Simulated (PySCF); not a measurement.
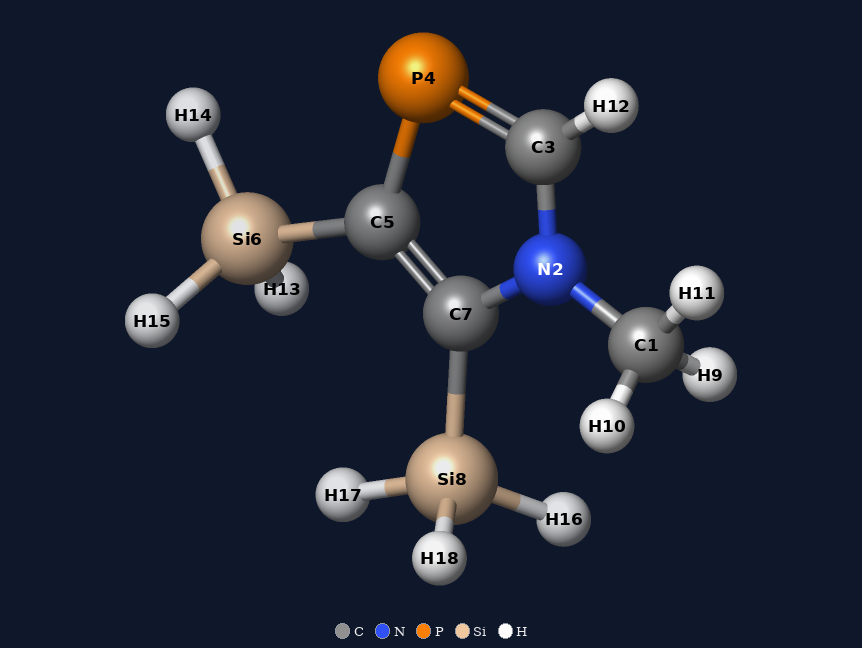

Computed geometry: PBE0-D3(BJ)/def2-SVP optimisation. No frequency run is at hand to confirm it as a minimum. Properties computed with B3LYP/pcJ-1 indirect spin-spin coupling, non-relativistic, gas phase (PySCF 2.14.0). Isotopes: 13C, 1H, 15N, 31P, 29Si.

Give the spin–spin coupling constants of these pairs, with the number of bonds between them: C1/N2, N2/C7, P4/C5, C5/Si6, Si6/H15, Si6/H13, Si8/H16, N2/Si8, N2/C5, N2/P4, C1/Si8, C1/P4, P4/H15.

| pair | bonds apart | J (Hz) |
| --- | --- | --- |
| C1, N2 | 1 | −12.1 |
| N2, C7 | 1 | −12.0 |
| P4, C5 | 1 | −85.0 |
| C5, Si6 | 1 | −74.2 |
| Si6, H15 | 1 | −214.6 |
| Si6, H13 | 1 | −214.1 |
| Si8, H16 | 1 | −213.9 |
| N2, Si8 | 2 | 5.4 |
| N2, C5 | 2 | −3.8 |
| N2, P4 | 2 | 4.5 |
| C1, Si8 | 3 | −3.1 |
| C1, P4 | 3 | −3.5 |
| P4, H15 | 3 | 12.7 |

The B3LYP/pcJ-1 indirect spin-spin coupling run behind this (18 atoms in its input) took 3.4 min of wall time on one thread of Intel Xeon Platinum 8259CL, with a peak memory of 1.6 GiB. The host was shared, so the time is rough.
